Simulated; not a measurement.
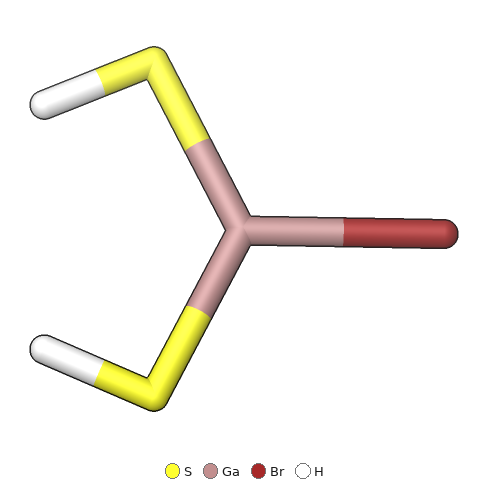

The structure as it stands in the input.

Input:

```yaml
crystal:
  periodic: [false, false, false]
  atoms:
    - {symbol: S, position_ang: [-1.235507, 1.206519, -0.938350]}
    - {symbol: Ga, position_ang: [-0.254177, -0.615652, -0.227372]}
    - {symbol: S, position_ang: [1.474268, -0.707748, 1.111667]}
    - {symbol: Br, position_ang: [-1.110005, -2.597840, -0.946840]}
    - {symbol: H, position_ang: [-0.400934, 2.022851, -0.272595]}
    - {symbol: H, position_ang: [1.568455, 0.627869, 1.227389]}
basis:
  gaussian: {orbitals: def2-SVP}
magnetization: {spin_polarized: true, initial_magnetization: 0}
hamiltonian: {xc: {name: r2SCAN}}
md: {timestep: 2 fs, n_steps: 50, ensemble: nvt_langevin, temperature: 300, initial_velocities: maxwell_boltzmann, friction: 0.01, seed: 224}
```

It was started with:

```sh
dft run in.yaml --threads 4 --pin off --events-out ev --progress --plain --max-ram 10444MiB
```

Output (its end):

```
mean field -144107.68898226 eV, -5295.8598903983 hartree, gradient 3.9e-5 eV, S^2 0.000000; 0 other end points of the search recorded, 0 dependent functions left out
the calculation of the forces begins
reference -144107.68899291 eV, -5295.8598907896 hartree; 50, 50 occupied and 60, 60 virtual orbitals, 1226 factors
md step    48: t =    96.00 fs  T =   141.3 K  F+E_penalty+E_count = -144107.68898226 eV  E_kin = 0.109573 eV  (30 SCF iters)
these checks for a lower state are left out or cut short: starts, cluster_reference, orbital_swaps, neighbouring_geometries, increment
1226 factors; their error is unknown
mean field -144107.69389229 eV, -5295.8600708383 hartree, gradient 3.8e-5 eV, S^2 0.000000; 0 other end points of the search recorded, 0 dependent functions left out
the calculation of the forces begins
reference -144107.69390293 eV, -5295.8600712296 hartree; 50, 50 occupied and 60, 60 virtual orbitals, 1226 factors
md step    49: t =    98.00 fs  T =   134.0 K  F+E_penalty+E_count = -144107.69389229 eV  E_kin = 0.103940 eV  (30 SCF iters)
these checks for a lower state are left out or cut short: starts, cluster_reference, orbital_swaps, neighbouring_geometries, increment
1226 factors; their error is unknown
mean field -144107.69722875 eV, -5295.8601934511 hartree, gradient 4.2e-5 eV, S^2 0.000000; 0 other end points of the search recorded, 0 dependent functions left out
the calculation of the forces begins
reference -144107.69723943 eV, -5295.8601938434 hartree; 50, 50 occupied and 60, 60 virtual orbitals, 1226 factors
1226 factors; their error is unknown
mean field -144107.69722875 eV, -5295.8601934511 hartree, gradient 4.2e-5 eV, S^2 0.000000; 1 other end points of the search recorded, 0 dependent functions left out
the calculation of the forces begins
reference -144107.69723943 eV, -5295.8601938434 hartree; 50, 50 occupied and 60, 60 virtual orbitals, 1226 factors
md step    50: t =   100.00 fs  T =   145.7 K  F+E_penalty+E_count = -144107.69722875 eV  E_kin = 0.112990 eV  (33 SCF iters)
Total energy: -144107.69723943 eV, -5295.8601938434 hartree
Atom 0 at    -1.396653     1.215438    -0.821901 Å, force     0.619267     0.061788     0.104892 eV/Å
Atom 1 at    -0.170948    -0.573669    -0.396252 Å, force    -0.527569     0.026681     0.305077 eV/Å
Atom 2 at     1.401251    -0.566985     1.134523 Å, force     0.201302     0.156263    -0.191206 eV/Å
Atom 3 at    -1.030048    -2.581695    -1.034508 Å, force     0.082289    -0.056396    -0.114466 eV/Å
Atom 4 at    -0.477347     1.967262    -0.141911 Å, force    -0.377870    -0.047332    -0.201242 eV/Å
Atom 5 at     1.570178     0.777013     1.029418 Å, force     0.002580    -0.141005     0.096943 eV/Å
Dipole moment:     0.273076     0.450881     0.065073 e Å
```

Self-consistency was reached.

Timing: the run behind this (6 atoms in its input) took 1.8 min on 4 threads of Intel Xeon Platinum 8581C. The host was shared with other jobs. The program was a development build.
